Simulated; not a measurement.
## ThP: 6 runs along one coordinate

System: ThP (F-43m, 2 atoms in the cell).
Method: DFT PBE, scalar-relativistic, plane waves, PAW, no spin polarisation.

The 6 runs differ only in the geometry, by an even scaling of the cell at fixed fractional positions. The structure was built on a prototype by a generator; it need not be a known phase.

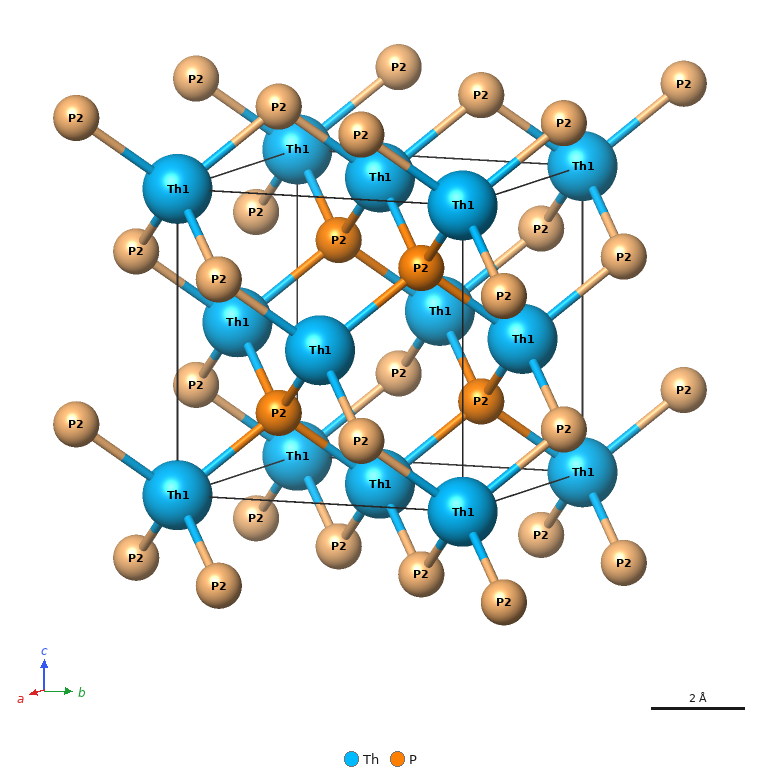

Figure 1. The structure of run 4 (ball-and-stick view of the cell 4 times as large as that of the calculation, set on its symmetry axes, seen slightly off an axis; neighbours outside the cell are drawn fainter; atoms are numbered from 1 in the order of the input).

**Input of run 4**
```yaml
crystal:
  lattice:
    - [0.0, 3.3421353165, 3.3421353165]
    - [3.3421353165, 0.0, 3.3421353165]
    - [3.3421353165, 3.3421353165, 0.0]
  atoms:
    - { symbol: Th, position: [0.0, 0.0, 0.0] }
    - { symbol: P, position: [0.25, 0.25, 0.25] }
basis:
  ecutwfc: 420
  ecutrho_ratio: 4
kpoints:
  mp_grid: { grid: [6, 6, 6] }
hamiltonian:
  xc: pbe
scf:
  occupations: { method: gaussian, width: 0.05 }
output:
  forces: true
  stress: true
  eigenvalues: true
```

Command:
```bash
dft run input.yaml --threads 4 --pin off --max-ram 8192MiB --backend cpu --events-out ev --progress --plain --runs-dir out
```

Run 3 differs from it as follows:
```diff
-    - [0.0, 3.3421353165, 3.3421353165]
-    - [3.3421353165, 0.0, 3.3421353165]
-    - [3.3421353165, 3.3421353165, 0.0]
+    - [0.0, 3.2854780098, 3.2854780098]
+    - [3.2854780098, 0.0, 3.2854780098]
+    - [3.2854780098, 3.2854780098, 0.0]
```

**Results, with one run withheld**

```csv
run,volume per atom (Å³),"free energy per atom, from the lowest run given (meV)",pressure (GPa)
1,33.412,0.00,−0.01
2,33.691,0.50,−0.56
3,35.465,?,?
4,37.331,80.61,−6.01
5,39.296,166.56,−7.91
6,41.364,278.72,−9.38
```

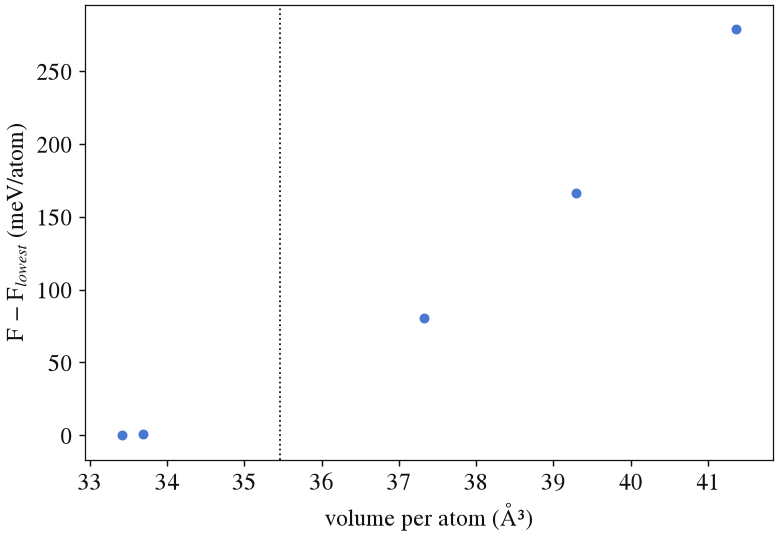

Figure 2. Free energy per atom of the runs given; the dotted line marks run 3.

Estimate the energy of run 3 from the others.

A cubic polynomial in V^(−2/3) (the Birch–Murnaghan form), fitted to the 5 runs given, misses them by at most 0.01 meV per atom. With x = V^(−2/3) − 0.09038 Å⁻², it reads F = 61.854 − 20542 x + 1.7013e+06 x² + 7.467e+05 x³ (meV per atom). At run 3 it gives 24.12 meV per atom, and the run itself gives 24.11. The slope of the fit gives a pressure −dF/dV of −3.58 GPa there, and the run prints −3.58 GPa. The fit has no minimum inside this range.

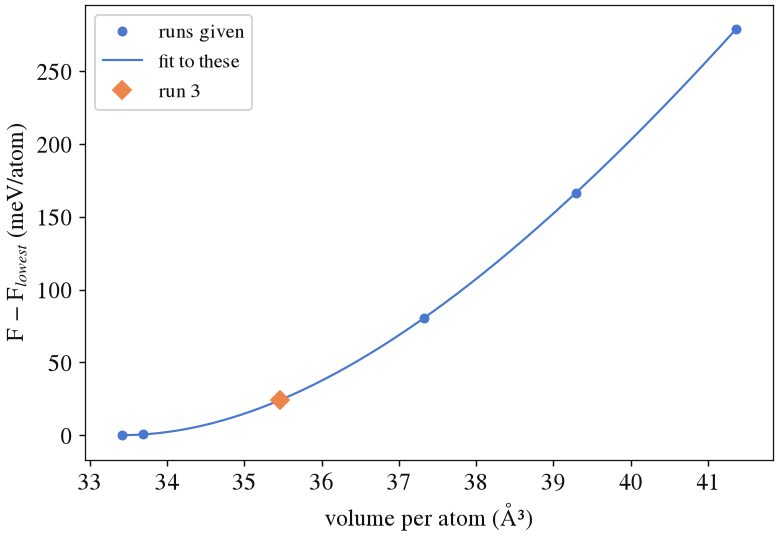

Figure 3. The fit and the withheld run.

**Output, shortened to warnings, some set-up lines, iterations and results (run 3)**
```
Basis set: ecut = 420 eV, 1411 PW (Γ), exchange–correlation on 64×64×64 points (8 copies of the dense FFT grid, shifted against one another)
Symmetry: 24 space group operations
k-points: 16 of 216 (time reversal used)
Initial density: superposition of atomic densities (neutral atoms: chi_scale 0, normalization atom), corrected by the library's trained network
[...]
SCF iter   1: F=—  HF=-13990.804893 eV  |F-HF|=—  |Δ(HF+E_count)|=         —  Δρ=3.99e-3  dr2=1.88e-2  ethr=1.77e-3  ⟨swp⟩=5.8  Hψ=1133  notcnv=0
SCF iter   2: F=—  HF=-13990.802632 eV  |F-HF|=—  |Δ(HF+E_count)|=   2.26e-3  Δρ=2.11e-3  dr2=5.27e-3  ethr=1.11e-4  ⟨swp⟩=3.9  Hψ=600  notcnv=0  defer=4
SCF iter   3: F=—  HF=-13990.801678 eV  |F-HF|=—  |Δ(HF+E_count)|=   9.55e-4  Δρ=9.46e-4  dr2=4.30e-4  ethr=3.10e-5  ⟨swp⟩=2.0  Hψ=343  notcnv=0  defer=4
SCF iter   4: F=—  HF=-13990.802171 eV  |F-HF|=—  |Δ(HF+E_count)|=   4.93e-4  Δρ=1.77e-4  dr2=2.00e-5  ethr=2.53e-6  ⟨swp⟩=2.4  Hψ=314  notcnv=0  defer=4
SCF iter   5: F=—  HF=-13990.802186 eV  |F-HF|=—  |Δ(HF+E_count)|=   1.54e-5  Δρ=3.47e-5  dr2=8.24e-7  ethr=1.18e-7  ⟨swp⟩=2.6  Hψ=330  notcnv=0  defer=4
SCF iter   6: F=-13990.802187 eV  HF=-13990.802187 eV  |F-HF|=2.71e-8  |Δ(HF+E_count)|=   6.30e-7  Δρ=7.43e-6  dr2=3.34e-8  ethr=5.88e-10  ⟨swp⟩=8.9  Hψ=1217  notcnv=0
SCF 1 converged in 6 iterations: F = -13990.802187 eV  dr2 = 3.34e-8
SCF converged after 6 iterations
Free energy (F): -13990.802187 eV
Harris-Foulkes:  -13990.802187 eV  (|F-HF|=2.71e-8)
Internal energy: -13990.797820 eV  (E = F + TS)
E sigma→0 (E₀):  -13990.800003 eV
Entropy (-TS):   -0.004367 eV (-2.183 meV/atom)
Fermi energy:    8.566415 eV
--- Per-component energies (eV) ---
  E_band       = -83.119700
  E_kinetic    = 291.041336
  E_local      = -629.890126  (includes V_loc(G=0)·N_el)
  E_nonlocal   = 192.004342
  E_hartree    = 176.357552
  E_xc         = -448.215040
  E_vxc        = -235.296892  (∫ρ·V_xc dr)
  E_paw        = -12617.656620  (= ΣΔE_a)
  E_vpaw       = -53.694016  (= ΣTr[D̂ρ^β])
  E_aug_tail   = 0.000003  (compensation charges beyond the density's cutoff)
  E_ewald      = -954.439266
  E_smearing   = -0.004367  (= −TS)
  E_closure    = -0.000000  (closes the sum)
  Σ components = -13990.802187   (vs F -13990.802187, Δ=0.00e0)
--- Forces (eV/Å), atoms counted from 1 ---
  atom   1  Th     0.00000000     0.00000000    -0.00000000
  atom   2  P     -0.00000000     0.00000000     0.00000000
  max |Σ_I F_I| component: 6.48e-17 eV/Å
--- Stress (GPa, compression-positive) ---
       -3.577902       0.000000      -0.000000
        0.000000      -3.577902       0.000000
       -0.000000       0.000000      -3.577902
  P = ⅓ Tr σ = -3.5779 GPa (-35.779 kbar)
```

Notes: Spin–orbit coupling is left out, which matters for Th.

Cost: 6 timed runs behind this (PBE single point; inputs of 2 atoms) took 0.69 to 0.86 s of wall time each (median 0.75 s), on 4 threads (processor not recorded). The program was a development build.
